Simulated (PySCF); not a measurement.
CH3AlO4 (SMILES O[C][O][Al]([OH])[OH]) (triplet)

```xyz
9

C    -0.7751   -1.7120    0.0367
O    -1.8836   -2.3102    0.4757
O    -0.5066   -0.4280    0.2546
Al    0.5825    0.7743   -0.2786
O     0.3674    2.3551    0.2814
O     1.8561    0.3705   -1.3103
H    -1.7296   -2.7186    1.3439
H    -0.3497    2.6408    0.8486
H     2.4827    1.0049   -1.6606
```

Geometry: PBE0-D3(BJ)/def2-SVP.

The calculation used UKS B3LYP, IGLO-III on Al C O, pcH-1 on H, non-relativistic, mean-field spin-orbit, GIAO in PySCF.

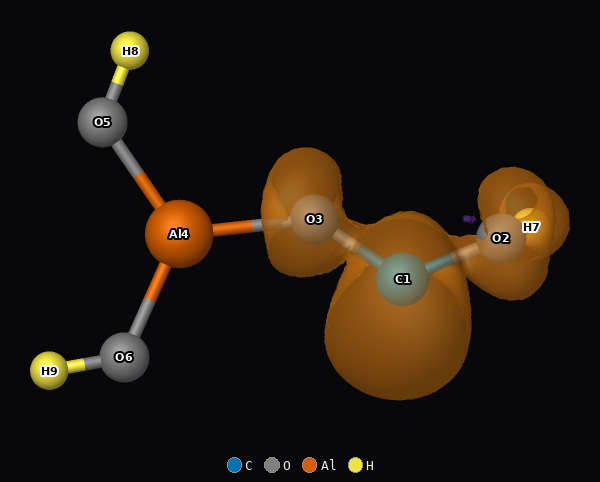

Figure 1. Isosurfaces of the spin density at +0.03 (orange) and −0.03 e/Å³ (purple), seen across its widest extent.

Which atoms carry the spin?

Answer. The unpaired spin (2 electrons) lies mostly on C1 (about 1.4), O3 (about 0.3) and O2 (about 0.2), in electrons by Hirshfeld's partition.

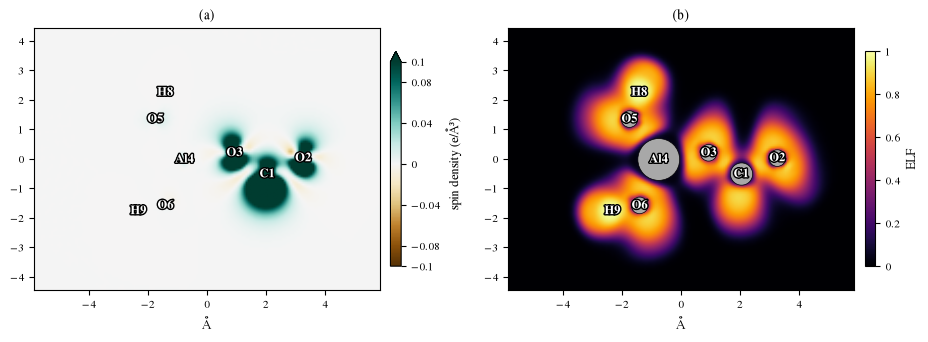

Figure 2. (a) spin density; (b) ELF on the plane of atoms Al4, O5 and H8. Grey discs cover the atomic cores in the ELF map.

What does the map show?

Answer. The section cuts through C, O, Al and H sites. C–O (1.33 Å): the ELF peaks at about 0.85 between the atoms (a polar covalent bond). Al–O (1.69 Å): the ELF peaks at about 0.85 in the valence shell of O, 0.6 Å from its nucleus, and is about 0.50 at the midpoint. O–H (0.96 Å): the ELF climbs to about 1 towards the hydrogen, as it does in any bond to H (a covalent bond by its length). The ELF also peaks beside O6, C1, O2, O3 and O5, away from the bonds: non-bonding electrons, paired or unpaired.

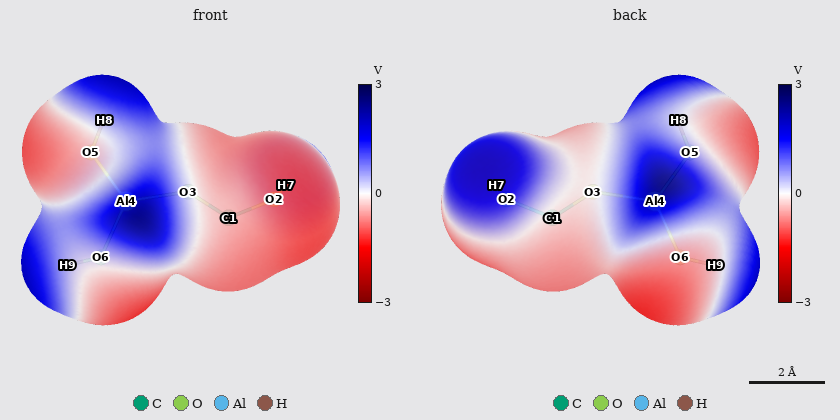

Figure 3. The molecular electrostatic potential painted on the density surface at 0.001 e/bohr³, seen from the front and from behind; red is negative and blue positive.

Where is the surface potential most negative and most positive?

Answer. The most negative region (about −1.2 V) lies over O6, the most positive (about +2.4 V) over Al4. O6 is a likely acceptor of a hydrogen bond.

Run time: the PySCF run behind this (9 atoms in its input) took 59 s of wall time on one thread of Arm Neoverse V2, with a peak memory of 0.84 GiB. The host was shared with other jobs.
